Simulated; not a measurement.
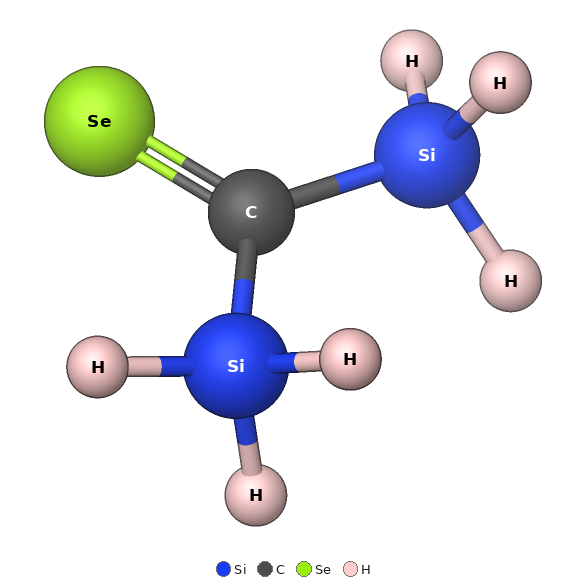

Starting geometry of the run.

The calculation was set up as follows.

```yaml
crystal:
  periodic: [false, false, false]
  atoms:
    - {symbol: Si, position_ang: [-0.444108, 1.364686, -0.797220]}
    - {symbol: C, position_ang: [-0.419509, -0.463936, -0.374188]}
    - {symbol: Si, position_ang: [0.678635, -1.106309, 1.005813]}
    - {symbol: Se, position_ang: [-1.437681, -1.587614, -1.281356]}
    - {symbol: H, position_ang: [-1.056354, 1.586066, -2.127488]}
    - {symbol: H, position_ang: [-1.224595, 2.065270, 0.258906]}
    - {symbol: H, position_ang: [0.947795, 1.893774, -0.764474]}
    - {symbol: H, position_ang: [0.268713, -2.470997, 1.408869]}
    - {symbol: H, position_ang: [2.081128, -1.108861, 0.507828]}
    - {symbol: H, position_ang: [0.605978, -0.172071, 2.163300]}
basis:
  gaussian: {orbitals: "6-31G*"}
hamiltonian: {xc: {name: PBE}}
md: {timestep: 1 fs, n_steps: 50, ensemble: nve, temperature: 1000, initial_velocities: maxwell_boltzmann, seed: 633}
```

Command:

```sh
dft run in.yaml --threads 2 --pin off --events-out ev --progress --plain --max-ram 31744MiB --backend cpu
```

Result (its end):

```
mean field -82209.29285202 eV, -3021.1357888517 hartree, gradient 7.6e-6 eV, S^2 0.000000; 2 other end points of the search recorded, 0 dependent functions left out
the calculation of the forces begins
reference -82209.29289366 eV, -3021.1357903819 hartree; 37, 37 occupied and 63, 63 virtual orbitals, 1211 factors
md step    50: t =    50.00 fs  T =   572.9 K  F+E_penalty+E_count = -82209.29285202 eV  E_kin = 0.592461 eV  conserved = -82208.70039062 eV  (47 SCF iters)
Total energy: -82209.29289366 eV, -3021.1357903819 hartree
Atom 0 at    -0.416926     1.393082    -0.794748 Å, force     0.160556    -1.295492     1.061617 eV/Å
Atom 1 at    -0.375714    -0.504800    -0.377161 Å, force    -0.632437    -0.019477    -0.477002 eV/Å
Atom 2 at     0.747163    -1.068781     1.092215 Å, force     0.959226     1.062972    -0.316034 eV/Å
Atom 3 at    -1.483160    -1.612141    -1.325720 Å, force     0.638735     0.348395     0.579299 eV/Å
Atom 4 at    -1.468997     1.876355    -1.700514 Å, force    -0.003261    -0.068664    -0.717373 eV/Å
Atom 5 at    -0.758663     2.040859     0.477649 Å, force    -0.090703     0.339330     0.641127 eV/Å
Atom 6 at     1.022943     1.654920    -0.971416 Å, force     0.377141     0.474615    -0.561574 eV/Å
Atom 7 at     0.484776    -2.461805     1.584163 Å, force     0.266169    -0.044157    -0.338983 eV/Å
Atom 8 at     2.278514    -0.570498     0.841932 Å, force    -1.417794    -0.903896     0.016058 eV/Å
Atom 9 at     0.438558    -0.174971     2.249954 Å, force    -0.257633     0.106373     0.112865 eV/Å
Dipole moment:     0.146670     0.190433     0.048538 e Å
```

The calculation finished and met its thresholds.

Cost: the run behind this (10 atoms in its input) took 78 s (wall time) on 2 threads of AMD EPYC 7R13. The host was shared, so the time is rough. The program was a development build.
